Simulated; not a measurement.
## Electronic structure of AlClH$_{4}$OSi in real space

Input

```
crystal:
  periodic: [false, false, false]
  atoms:
    - {symbol: Al, position_ang: [-1.795782, -0.455760, -0.606269]}
    - {symbol: Si, position_ang: [1.208114, 0.205873, 0.415755]}
    - {symbol: O, position_ang: [-2.249430, -1.985286, -0.647402]}
    - {symbol: H, position_ang: [0.036154, -0.702165, 0.063625]}
    - {symbol: Cl, position_ang: [-1.809207, 1.617241, -0.773906]}
    - {symbol: H, position_ang: [2.264785, -0.726603, 0.865695]}
    - {symbol: H, position_ang: [1.586777, 0.936234, -0.812053]}
    - {symbol: H, position_ang: [0.758588, 1.110565, 1.494556]}
basis:
  gaussian: {orbitals: def2-TZVPP}
hamiltonian: {xc: pbe0, dispersion: d4}
output: {orbitals: {seedname: orbitals}}
```

Launched as:

```sh
dft run in.yaml --threads 4 --pin off --events-out ev --progress --plain --max-ram 9574MiB
```

The product side of a reaction path; geometry: PBE0-D4/def2-TZVP.

Computed with RKS PBE0-D4/def2-TZVPP.

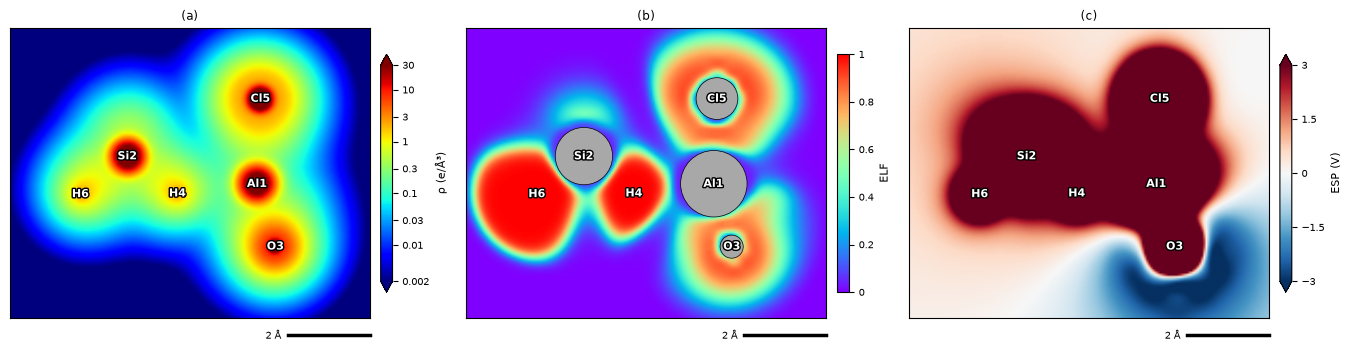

Figure 1. (a) electron density; (b) electron localisation function; (c) electrostatic potential on the plane of atoms Al1, H4 and Si2. Grey discs cover the atomic cores in the ELF map.

### Describe what can be read from this map.

The section cuts through Al, Si, O, H and Cl sites.
Al1···H4 (1.97 Å): the density falls to about 0.19 e/Å³ on the way; the ELF climbs to about 1 towards the hydrogen.
Al–O (1.60 Å): the density is about 1.1 e/Å³ at the midpoint; the ELF peaks at about 0.85 in the valence shell of O, 0.6 Å from its nucleus, and is about 0.30 at the midpoint.
Al–Cl (2.08 Å): ρ at the midpoint is about 0.76 e/Å³; the ELF peaks at about 0.85 in the valence shell of Cl, 0.9 Å from its nucleus, and is about 0.75 at the midpoint.
Si–H (1.48 Å): ρ is about 0.83 e/Å³ halfway; the ELF climbs to about 1 towards the hydrogen.
The ELF also peaks beside O3 and Cl5, away from the bonds: lone-pair regions.
In this plane, outside the dense part of the molecule, the potential is most negative (−3.2 V) near O3.

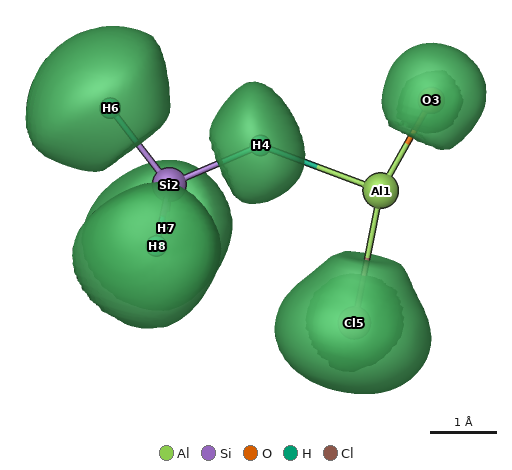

Figure 2. Isosurface of the electron localisation function at 0.8 (green), seen across its widest extent. Only the valence region is drawn (cores and ρ < 0.01 e/Å³ removed).

### What do the ELF domains correspond to?

The ELF exceeds this value in four regions around hydrogen nuclei, one region wrapped around Cl (its valence shell) and one region wrapped around O (its valence shell).

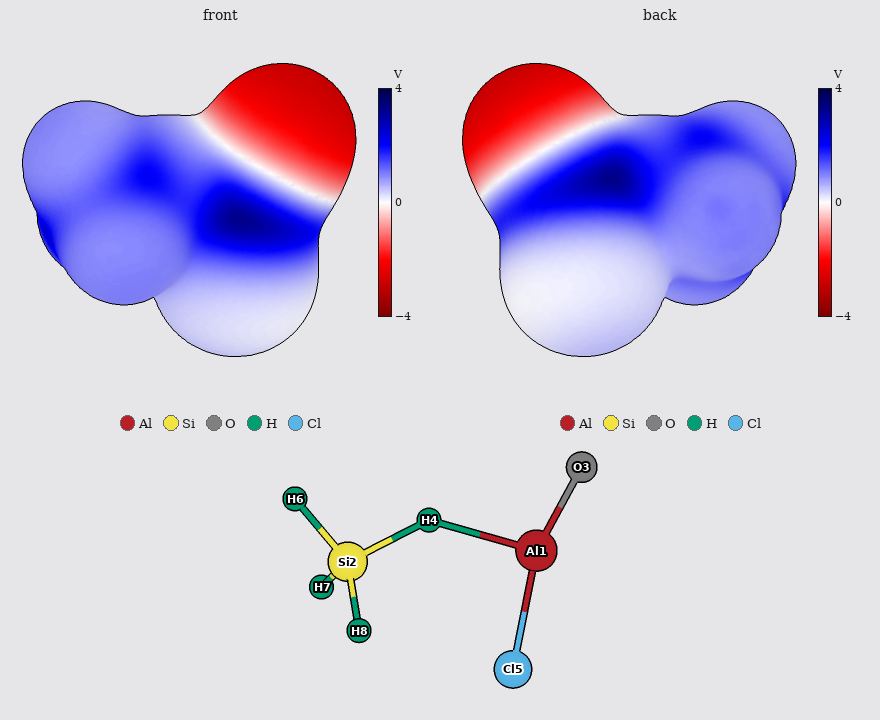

Figure 3. The molecular electrostatic potential painted on the density surface at 0.002 e/bohr³, seen from the front and from behind; red is negative and blue positive. The bare structure is drawn below in the same view.

### Describe the electrostatic potential map.

The most negative region (about −2.8 V) lies over O3, the most positive (about +3.2 V) over Al1. O3 is a likely acceptor of a hydrogen bond.

Cost: the PBE0-D4/def2-TZVPP run behind this (8 atoms in its input) took 2.4 s of wall time on 4 threads of Arm Neoverse V2. The host was shared, so the time is rough. The program was a development build.
